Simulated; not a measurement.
## Bands, cutoff and cost in G0W0 for Cs3Bi2Br9 (P-3m1)

Aim: see how the G0W0 gap of Cs3Bi2Br9 (P-3m1) on r2SCAN moves with empty bands and screening cutoff, and what each rung costs.

Calculated with an electronic-structure code; G0W0 on r2SCAN, plane waves, PAW.

## Step 1: Set-up

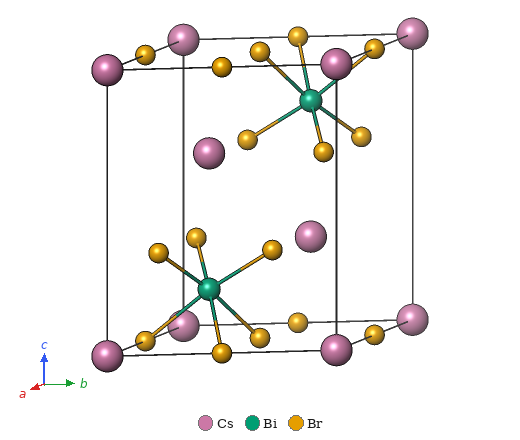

The cell as given, slightly off an axis (caesium pink, bismuth teal, bromine orange). Some periodic images of atoms are drawn too.

The cell and positions come from the Crystallography Open Database and are kept as given unless a step says otherwise. Spin-orbit coupling is left out unless a step names it. The default PAW set here is soft_2. Its files were made with PBE.

## Step 2: 173 empty bands, screening to 27 eV

Now the one-shot GW correction: screening in the RPA, then the self-energy of the levels asked for.

input.yaml

```yaml
crystal:
  lattice:
    - [7.972, 0.0, 0.0]
    - [-3.986, 6.903954519, 0.0]
    - [0.0, 0.0, 9.867]
  atoms:
    - { symbol: Cs, position: [0.6666666667, 0.3333333333, 0.6669] }
    - { symbol: Cs, position: [0.3333333333, 0.6666666667, 0.3331] }
    - { symbol: Cs, position: [0.0, 0.0, 0.0] }
    - { symbol: Bi, position: [0.6666666667, 0.3333333333, 0.1918] }
    - { symbol: Bi, position: [0.3333333333, 0.6666666667, 0.8082] }
    - { symbol: Br, position: [0.5, 0.5, 0.0] }
    - { symbol: Br, position: [0.5, 0.0, 0.0] }
    - { symbol: Br, position: [0.0, 0.5, 0.0] }
    - { symbol: Br, position: [0.3353, 0.16765, 0.3394] }
    - { symbol: Br, position: [0.83235, 0.16765, 0.3394] }
    - { symbol: Br, position: [0.83235, 0.6647, 0.3394] }
    - { symbol: Br, position: [0.16765, 0.3353, 0.6606] }
    - { symbol: Br, position: [0.16765, 0.83235, 0.6606] }
    - { symbol: Br, position: [0.6647, 0.83235, 0.6606] }
kpoints:
  mp_grid: { grid: [3, 3, 2] }
hamiltonian:
  xc: r2scan
scf:
  occupations: { method: fixed }
gw:
  n_empty_bands: 173
  ecut_chi: 27
  qp_bands: [v4, c4]
  qp_kpoints: band_edges
  screening: { model: contour_deformation }
```

Started as:

```bash
$ dft run input.yaml --threads 2 --pin off --max-ram 92160MiB --backend cuda --events-out ev --progress --plain --runs-dir out --devices 1 --max-vram 13GiB  # rebuilt from the run's record
```

Numbers of over 12 decimals in the logs are rounded to 6 here.

What it wrote:

```text
GPUs: using 1 of 1 available (devices: 1).
Engine: dft, x86_64-unknown-linux-gnu
Pseudopotentials: kind: paw
Pseudopotential: Cs, paw, valence charge 9, recommended cutoff 500 eV (meta_gga), Cs.paw
Pseudopotential: Bi, paw, valence charge 15, recommended cutoff 500 eV (meta_gga), Bi.paw
Pseudopotential: Br, paw, valence charge 7, recommended cutoff 500 eV (meta_gga), Br.paw
Functional definition: r2SCAN
  parameter k0 = 0.174
  parameter k1 = 0.065
  parameter a1 = 4.9479
  exchange = r2scan_x(k0 = k0, k1 = k1, a1 = a1)
  correlation = r2scan_c
device memory: the entry about to start is reckoned to put 4.1 GiB on a device that reports 47.6 GiB free (of which the cap on the GPU budget leaves the run 13.0 GiB)
GPU FFT provider: cuFFT
GPU libraries: cuBLAS 13.8.2, cuFFT 12.4.0, cuSOLVER 12.3.4
Crystal: 14 atoms, lattice volume = 543.063 Å³
Basis set: ecut = 500 eV, 13781 PW (Γ), exchange–correlation on 240×240×288 points (64 copies of the dense FFT grid, shifted against one another)
Bands: 74, of which v1, the nominal top of the filled ones, is band 60 counted from 1 (59 counted from 0)
Symmetry: 12 space group operations
Space group: P-3m1 (ITA 164), of the structure as read, at distance tolerance 8.2e-5 Å
k-points: 6 of 18
Non-local potential: Cs, projectors of the file, l = 0: 3, l = 1: 2, l = 2: 2, l = 3: 2
Non-local potential: Bi, projectors of the file, l = 0: 2, l = 1: 2, l = 2: 2, l = 3: 2
Non-local potential: Br, projectors of the file, l = 0: 2, l = 1: 2, l = 2: 2
PAW form: soft (Blöchl's): semilocal exchange-correlation on the pseudo side does not see the compensation charge
PAW frozen core: Cs, regenerated for the run's functional (the file was generated under x = pbe(κ = 0.804, μ = 0.219515), c = pbe(β = 0.066725))
PAW frozen core: Bi, regenerated for the run's functional (the file was generated under x = pbe(κ = 0.804, μ = 0.219515), c = pbe(β = 0.066725))
PAW frozen core: Br, regenerated for the run's functional (the file was generated under x = pbe(κ = 0.804, μ = 0.219515), c = pbe(β = 0.066725))
PAW one-centre angular grid: Cs, 302 points (default); XC on 160 Gauss nodes
PAW one-centre angular grid: Bi, 590 points (default); XC on 160 Gauss nodes
PAW one-centre angular grid: Br, 302 points (default); XC on 160 Gauss nodes
Initial density: superposition of atomic densities (neutral atoms: chi_scale 0, normalization atom), corrected by the library's trained network
Initial wavefunctions: pseudopotential atomic-orbital guess
GPU buffer pool allocated for 259200 grid points (all kernels)
GPU transforms: local potential and band sums: pruned to the plane-wave sphere, on 60×60×72
Functional: x = r2scan, c = r2scan; τ floored in thin density (d = 2e-4 eV/Å³)
SCF iter   1: F=—  HF=-67035.522711 eV  |F-HF|=—  |Δ(HF+E_count)|=         —  Δρ=2.76e-3  dr2=9.17e-2  dr2_τ=3.51e-2  ethr=1.77e-3  ⟨swp⟩=5.2  Hψ=1562  notcnv=0  defer=62
preconditioner: auto → Resta (q_TF=auto, 2.121 Å⁻¹)  ε∞=2.9  [insulator: Δε(μ)=2.912 eV  Ē_g=11.256 eV  n_scr=96 (ndim 8)  ℏωp=15.4 eV  f_vac=0.034  ε∞_Penn≈2.9]
SCF iter   2: F=—  HF=-67035.577498 eV  |F-HF|=—  |Δ(HF+E_count)|=   5.48e-2  Δρ=1.28e-3  dr2=9.84e-3  dr2_τ=8.41e-4  ethr=7.64e-5  ⟨swp⟩=3.0  Hψ=821  notcnv=0  defer=70
SCF iter   3: F=—  HF=-67035.577410 eV  |F-HF|=—  |Δ(HF+E_count)|=   8.81e-5  Δρ=4.13e-4  dr2=1.14e-3  dr2_τ=7.36e-5  ethr=8.20e-6  ⟨swp⟩=2.0  Hψ=712  notcnv=0  defer=71
SCF iter   4: F=—  HF=-67035.577444 eV  |F-HF|=—  |Δ(HF+E_count)|=   3.41e-5  Δρ=9.92e-5  dr2=4.57e-5  dr2_τ=2.88e-6  ethr=9.52e-7  ⟨swp⟩=2.0  Hψ=688  notcnv=0  defer=70
SCF iter   5: F=—  HF=-67035.577471 eV  |F-HF|=—  |Δ(HF+E_count)|=   2.69e-5  Δρ=1.98e-5  dr2=2.29e-6  dr2_τ=1.67e-7  ethr=3.81e-8  ⟨swp⟩=2.3  Hψ=783  notcnv=0  defer=64
SCF iter   6: F=—  HF=-67035.577472 eV  |F-HF|=—  |Δ(HF+E_count)|=   1.48e-6  Δρ=5.22e-6  dr2=1.45e-7  dr2_τ=9.59e-9  ethr=1.91e-9  ⟨swp⟩=2.0  Hψ=758  notcnv=0  defer=64
SCF iter   7: F=-67035.577472 eV  HF=-67035.577472 eV  |F-HF|=4.07e-10  |Δ(HF+E_count)|=   1.35e-7  Δρ=1.21e-6  dr2=1.33e-8  dr2_τ=6.98e-10  ethr=8.33e-11  ⟨swp⟩=21.0  Hψ=3028  notcnv=0
SCF 1 converged in 7 iterations: F = -67035.577472 eV  dr2 = 1.33e-8
  greatest PAW one-centre occupation: 0.989 electrons in one spin orbital (limit 2), on the Bi atom at site 4 (counted from 0), in its partial waves of l = 2
device memory: the entry about to start is reckoned to put 4.3 GiB (of the 4.4 GiB reckoned in all, the device holds 0.2 GiB already) on a device that reports 48.3 GiB free (of which the cap on the GPU budget leaves the run 12.8 GiB)
NSCF: frozen V_eff on 6 k-points
the band table was solved once the SCF had ended and its energy, with any forces and stress, was formed, with the checks that follow a solve (1990 applications of the Hamiltonian). They found nothing against the state; the energy, forces and stress were not computed again (output.eigenvalues in the input reference)
device memory: the entry about to start is reckoned to put 2.8 GiB on a device that reports 46.6 GiB free (of which the cap on the GPU budget leaves the run 13.0 GiB)
NSCF: frozen V_eff on 6 k-points
G₀W₀ screening: q 1/6
[... further progress lines ...]
device memory: the entry about to start is reckoned to put 1.0 GiB on a device that reports 39.4 GiB free (of which the cap on the GPU budget leaves the run 13.0 GiB)
NSCF: frozen V_eff on 1 k-points
device memory: the entry about to start is reckoned to put 1.0 GiB on a device that reports 39.4 GiB free (of which the cap on the GPU budget leaves the run 13.0 GiB)
NSCF: frozen V_eff on 1 k-points
SCF converged after 7 iterations
Free energy (F): -67035.577472 eV
Harris-Foulkes:  -67035.577472 eV  (|F-HF|=4.07e-10)
Internal energy: -67035.577472 eV  (E = F + TS)
E sigma→0 (E₀):  -67035.577472 eV
Fermi energy:    2.695269 eV
--- Per-component energies (eV) ---
  E_band       = -782.392650
  E_kinetic    = 2233.156948
  E_local      = -7380.683070  (includes V_loc(G=0)·N_el)
  E_nonlocal   = 1846.184780
  E_hartree    = 2466.333834
  E_xc         = -3030.143446
  E_vxc        = -1762.364507  (∫ρ·V_xc dr)
  E_paw        = -57087.961698  (= ΣΔE_a)
  E_vpaw       = -745.740023  (= ΣTr[D̂ρ^β])
  E_aug_tail   = -0.000489  (compensation charges beyond the density's cutoff)
  E_vtau       = 94.384534  (kinetic-family band-sum trace: ∫τ·v_τ [+ j·A + Jᵃ·Aᵃ] dr)
  E_ewald      = -6082.941322
  E_core_change = 0.476989  (= ΣΔE_core)
  E_smearing   = -0.000000  (= −TS)
  E_closure    = -0.000000  (closes the sum)
  Σ components = -67035.577472   (vs F -67035.577472, Δ=0.00e0)
--- Band table (eV; the first three rows and the last of 6) ---
  k-point 0: bands = [... 56 lower, 1.8554, 1.8564, 1.9063, 2.6953, 5.5868, 6.2790, 6.2790, 7.4749, ... 10 higher]
  k-point 1: bands = [... 56 lower, 2.0375, 2.0375, 2.0401, 2.1887, 5.8059, 5.8059, 5.8407, 7.3656, ... 10 higher]
  k-point 2: bands = [... 56 lower, 1.7741, 1.8123, 2.0010, 2.5840, 6.0757, 6.2307, 6.3115, 7.3122, ... 10 higher]
  k-point 5: bands = [... 56 lower, 1.6827, 1.6827, 2.3296, 2.3296, 6.3752, 6.3752, 6.3996, 7.1100, ... 10 higher]
--- G₀W₀: contour deformation, 5 samples at zero and on the imaginary axis and 2 off it, 18 q-points, 173 empty bands' worth ---
  eigenvalues of the whole cell's RPA ε∞ on this k-mesh (on a slab, of 1 + 4πα/V) = 3.4267, 3.4267, 3.4311; static W/v taken at q = 0 is 0.291687
  bands read: the sum over 233 bands ends inside a degenerate multiplet in 2 slots, whose members it reads at an even weight; the widest, k=0: bands 233 to 234 (counted from 1) at 1/2 each
  gw.qp_kpoints: band_edges: 6 of 6 stored k-points solved, in 1 pass; an edge of the gap read off the rows below is read off those points alone
    ik  band        ε_KS         Σx   Σc(E_QP)       V_xc       Z   E_QP_lin       E_QP  E_QP is
     0    57      1.8554   -19.5961     2.9852   -16.2516  0.7843     1.4938     1.4962  root
     0    58      1.8564   -19.6062     3.0342   -16.1854  0.7830     1.4671     1.4699  root
     0    59      1.9063   -19.6070     3.0421   -16.1929  0.7773     1.5315     1.5344  root
     0    60      2.6953   -18.9022     1.8761   -17.1397  0.8057     2.8087     2.8089  root
     0    61      5.5868    -9.5728    -2.3897   -13.1473  0.8255     6.7892     6.7716  root
     0    62      6.2790   -10.7807    -2.3831   -14.5119  0.8163     7.6542     7.6271  root
     0    63      6.2790   -10.7807    -2.3831   -14.5119  0.8163     7.6542     7.6271  root
     0    64      7.4749    -9.6350    -2.7940   -13.7299  0.8069     8.8170     8.7758  root
     1    57      2.0375   -19.7874     3.0119   -16.4288  0.7829     1.6885     1.6908  root
     1    58      2.0375   -19.7874     3.0119   -16.4288  0.7829     1.6885     1.6908  root
     1    59      2.0401   -19.7864     3.0134   -16.4277  0.7822     1.6926     1.6949  root
     1    60      2.1887   -18.2097     1.8665   -16.3660  0.8041     2.2115     2.2115  root
     1    61      5.8059    -9.7830    -2.3997   -13.3933  0.8224     7.0359     7.0165  root
     1    62      5.8059    -9.7830    -2.3997   -13.3933  0.8224     7.0359     7.0165  root
     1    63      5.8407   -10.0218    -2.3954   -13.6789  0.8229     7.1235     7.1024  root
     1    64      7.3656    -9.7896    -2.7288   -13.7873  0.8088     8.6715     8.6345  root
     2    57      1.7741   -19.4366     3.0443   -15.9893  0.7783     1.3677     1.3710  root
     2    58      1.8123   -19.0319     2.5623   -16.2801  0.7872     1.6221     1.6228  root
     2    59      2.0010   -19.7157     3.0107   -16.3508  0.7822     1.6445     1.6469  root
     2    60      2.5840   -19.0254     1.9654   -17.1504  0.8040     2.6744     2.6745  root
     2    61      6.0757   -10.3056    -2.3990   -14.0004  0.8199     7.3953     7.3714  root
     2    62      6.2307   -10.5424    -2.4084   -14.2784  0.8172     7.5844     7.5581  root
     2    63      6.3115   -10.7097    -2.4295   -14.5085  0.8169     7.7095     7.6808  root
     2    64      7.3122    -9.9532    -2.7581   -14.0239  0.8058     8.6670     8.6248  root
[...]
5    57      1.6827   -19.2853     3.0521   -15.8124  0.7755     1.2581     1.2619  root
     5    58      1.6827   -19.2853     3.0521   -15.8124  0.7755     1.2581     1.2619  root
     5    59      2.3296   -19.1525     2.1299   -17.0527  0.7996     2.3597     2.3597  root
     5    60      2.3296   -19.1525     2.1299   -17.0527  0.7996     2.3597     2.3597  root
     5    61      6.3752   -10.7723    -2.4368   -14.5938  0.8161     7.7900     7.7599  root
     5    62      6.3752   -10.7723    -2.4368   -14.5938  0.8161     7.7900     7.7599  root
     5    63      6.3996   -10.7698    -2.4254   -14.5639  0.8153     7.7977     7.7684  root
     5    64      7.1100    -9.7406    -2.7340   -13.7516  0.8079     8.4235     8.3871  root
```

Wall time 22 s (1 × NVIDIA H100 80GB HBM3 (shared by 6 runs) with 2 threads of AMD EPYC 7R13 (Zen 3), shared host); peak memory 2.3 GiB.

Reading the cycles: dr2 is the Hartree energy of the density residual (eV), the measure of convergence; HF is the Harris–Foulkes estimate of the energy, which meets the free energy F at convergence.

Numbers from this step:

| Item | Value |
| --- | --- |
| bands summed | 233 |
| RPA ε∞ on this mesh (eigenvalues) | 3.427, 3.427, 3.431 |
| plane waves in the screening matrix | 171 |
| q-points in the mesh | 18 |
| G0W0 gap on the mesh | 3.963 eV |
| k of the valence top | 0, 0, 0 |
| k of the conduction bottom | 0, 0, 0 |
| starting gap on the mesh | 2.892 eV |
| Z at the valence top | 0.8057 |
| Z at the conduction bottom | 0.8255 |
| least direct G0W0 gap on the computed points | 3.963 eV |

The gap on the mesh goes from 2.89 eV to 3.96 eV, a correction of +1.07 eV. Between the two edge states, bare exchange in place of the xc potential would open the gap by 5.34 eV, and correlation takes back 4.27 eV.

## Step 3: 489 empty bands, screening to 54 eV

Bands and screening cutoff are moved together, since each hides the error of the other.

Edit input.yaml of step 2 so:

```diff
@@ -27,4 +27,4 @@
 gw:
-  n_empty_bands: 173
-  ecut_chi: 27
+  n_empty_bands: 489
+  ecut_chi: 54
   qp_bands: [v4, c4]
```

What it wrote:

```text
GPUs: using 1 of 1 available (devices: 1).
[...]
GPU FFT provider: cuFFT
GPU libraries: cuBLAS 13.8.2, cuFFT 12.4.0, cuSOLVER 12.3.4
Crystal: 14 atoms, lattice volume = 543.063 Å³
Basis set: ecut = 500 eV, 13781 PW (Γ), exchange–correlation on 240×240×288 points (64 copies of the dense FFT grid, shifted against one another)
Bands: 74, of which v1, the nominal top of the filled ones, is band 60 counted from 1 (59 counted from 0)
Symmetry: 12 space group operations
[...]
k-points: 6 of 18
[...]
GPU buffer pool allocated for 259200 grid points (all kernels)
[...]
SCF iter   1: F=—  HF=-67035.522711 eV  |F-HF|=—  |Δ(HF+E_count)|=         —  Δρ=2.76e-3  dr2=9.17e-2  dr2_τ=3.51e-2  ethr=1.77e-3  ⟨swp⟩=5.2  Hψ=1562  notcnv=0  defer=62
[...]
SCF iter   7: F=-67035.577472 eV  HF=-67035.577472 eV  |F-HF|=4.07e-10  |Δ(HF+E_count)|=   1.35e-7  Δρ=1.21e-6  dr2=1.33e-8  dr2_τ=6.98e-10  ethr=8.33e-11  ⟨swp⟩=21.0  Hψ=3028  notcnv=0
SCF 1 converged in 7 iterations: F = -67035.577472 eV  dr2 = 1.33e-8
[...]
NSCF: frozen V_eff on 6 k-points
[...]
G₀W₀ screening: q 1/6
[... further progress lines ...]
[...]
SCF converged after 7 iterations
Free energy (F): -67035.577472 eV
[...]
Internal energy: -67035.577472 eV  (E = F + TS)
E sigma→0 (E₀):  -67035.577472 eV
Fermi energy:    2.695269 eV
[...]
--- Band table (eV; the first three rows and the last of 6) ---
  k-point 0: bands = [... 56 lower, 1.8554, 1.8564, 1.9063, 2.6953, 5.5868, 6.2790, 6.2790, 7.4749, ... 10 higher]
  k-point 1: bands = [... 56 lower, 2.0375, 2.0375, 2.0401, 2.1887, 5.8059, 5.8059, 5.8407, 7.3656, ... 10 higher]
  k-point 2: bands = [... 56 lower, 1.7741, 1.8123, 2.0010, 2.5840, 6.0757, 6.2307, 6.3115, 7.3122, ... 10 higher]
  k-point 5: bands = [... 56 lower, 1.6827, 1.6827, 2.3296, 2.3296, 6.3752, 6.3752, 6.3996, 7.1100, ... 10 higher]
[...]
0    57      1.8554   -19.5961     2.7253   -16.2516  0.7771     1.2291     1.2362  root
     0    58      1.8564   -19.6062     2.7767   -16.1854  0.7760     1.2046     1.2124  root
     0    59      1.9063   -19.6070     2.7820   -16.1929  0.7708     1.2659     1.2742  root
     0    60      2.6953   -18.9022     1.5202   -17.1397  0.7963     2.4523     2.4530  root
     0    61      5.5868    -9.5728    -2.7430   -13.1473  0.8176     6.4262     6.4183  root
     0    62      6.2790   -10.7807    -2.7680   -14.5119  0.8073     7.2548     7.2422  root
     0    63      6.2790   -10.7807    -2.7680   -14.5119  0.8073     7.2548     7.2422  root
     0    64      7.4749    -9.6350    -3.1734   -13.7299  0.7989     8.4145     8.3963  root
[...]
5    61      6.3752   -10.7723    -2.8330   -14.5938  0.8070     7.3775     7.3637  root
     5    62      6.3752   -10.7723    -2.8330   -14.5938  0.8070     7.3775     7.3637  root
     5    63      6.3996   -10.7698    -2.8161   -14.5639  0.8062     7.3912     7.3777  root
     5    64      7.1100    -9.7406    -3.1069   -13.7516  0.7999     8.0300     8.0141  root
```

The job ended after 30 s (1 × NVIDIA H100 80GB HBM3 (shared by 6 runs) with 2 threads; peak memory 3.1 GiB; 40 s of CPU time).

This step gave:

```yaml
bands_summed: 549
rpa_eps_infinity_on_this_mesh_eigenvalues: 3.404, 3.404, 3.408
plane_waves_in_the_screening_matrix: 491
q_points_in_the_mesh: 18
g0w0_gap_on_the_mesh: 3.965 eV
k_of_the_valence_top: 0, 0, 0
k_of_the_conduction_bottom: 0, 0, 0
starting_gap_on_the_mesh: 2.892 eV
z_at_the_valence_top: 0.7963
z_at_the_conduction_bottom: 0.8176
least_direct_g0w0_gap_on_the_computed_points: 3.965 eV
```

Against the run with 3×3×2 mesh, 173 empty bands, screening to 27 eV, the gap moves by +0.003 eV.

## Step 4: 1052 empty bands, screening to 90 eV

Edit input.yaml of step 3 so:

```diff
@@ -27,4 +27,4 @@
 gw:
-  n_empty_bands: 489
-  ecut_chi: 54
+  n_empty_bands: 1052
+  ecut_chi: 90.0
   qp_bands: [v4, c4]
```

What it wrote:

```text
GPUs: using 1 of 1 available (devices: 1).
[...]
GPU FFT provider: cuFFT
GPU libraries: cuBLAS 13.8.2, cuFFT 12.4.0, cuSOLVER 12.3.4
Crystal: 14 atoms, lattice volume = 543.063 Å³
Basis set: ecut = 500 eV, 13781 PW (Γ), exchange–correlation on 240×240×288 points (64 copies of the dense FFT grid, shifted against one another)
Bands: 74, of which v1, the nominal top of the filled ones, is band 60 counted from 1 (59 counted from 0)
[...]
0    64      7.4749    -9.6350    -3.4095   -13.7299  0.7964     8.1695     8.1603  root
[...]
5    61      6.3752   -10.7723    -3.0928   -14.5938  0.8041     7.1110     7.1039  root
     5    62      6.3752   -10.7723    -3.0928   -14.5938  0.8041     7.1110     7.1039  root
     5    63      6.3996   -10.7698    -3.0734   -14.5639  0.8034     7.1273     7.1203  root
     5    64      7.1100    -9.7406    -3.3425   -13.7516  0.7974     7.7866     7.7785  root
[key lines of the parts left out:]
SCF converged after 7 iterations
Free energy (F): -67035.577472 eV
Fermi energy:    2.695269 eV
```

Wall time 65 s (1 × NVIDIA H100 80GB HBM3 (shared by 6 runs) with 2 threads); peak memory 5.2 GiB; 1.8 min of CPU time.

This step gave:

```
bands summed                                 : 1112
RPA ε∞ on this mesh (eigenvalues)            : 3.392, 3.392, 3.398
plane waves in the screening matrix          : 1059
G0W0 gap on the mesh                         : 4.025 eV
k of the valence top                         : 0, 0, 0
k of the conduction bottom                   : 0, 0, 0
starting gap on the mesh                     : 2.892 eV
least direct G0W0 gap on the computed points : 4.025 eV
```

Against the run with 3×3×2 mesh, 489 empty bands, screening to 54 eV, the gap moves by +0.06 eV.

(Continued in part 2 of 2.)

[Paths, hosts, dates, memory and timing lines, banners, echoed tables and standing remarks are left out of the program output.]

[Logs are printed without paths, hosts, clocks, repeated set-up lines and the standing remarks that a program may print on its own settings, such as how far it seeks lower states.]

[Runs of the session that timed out or met a known fault of the program may be left out.]

[Cells called generated may have been cut or substituted from an entry of the Crystallography Open Database or the Materials Project.]

[Hosts, paths, dates, database ids (printed as entryN), source tags and the programs' standing remarks are cut or masked in the printed files.]
